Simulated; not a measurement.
# What passes: N₂ in line between two carbon chains

The transmission of N₂ in line between two carbon chains, at zero bias (PBE). The grey steps count the channels that the perfect lead has open at each energy, the most that could pass. Both spins are treated alike.

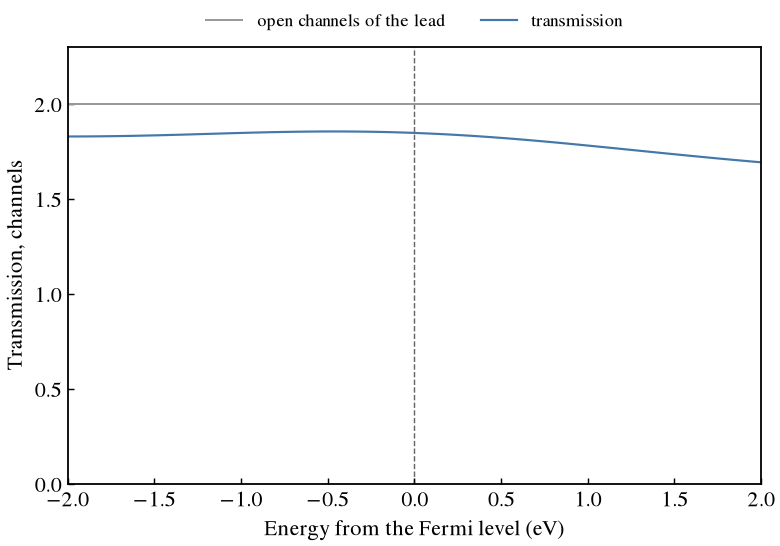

At the Fermi level the lead offers two channels for each spin, of which 1.85 get through. That makes a conductance of 1.85 G₀ (G₀ = 2e²/h). The leads are straight, evenly spaced chains, which a free chain of such atoms needn't be.

Unless a measurement is named, the values are calculated.

Run time: 60 s on 1 thread of Intel Xeon Platinum 8559C (Emerald Rapids), shared host (SCF and transmission, PBE, C8N, 18 atoms, k-mesh 1×1×3, cutoff 420 eV).
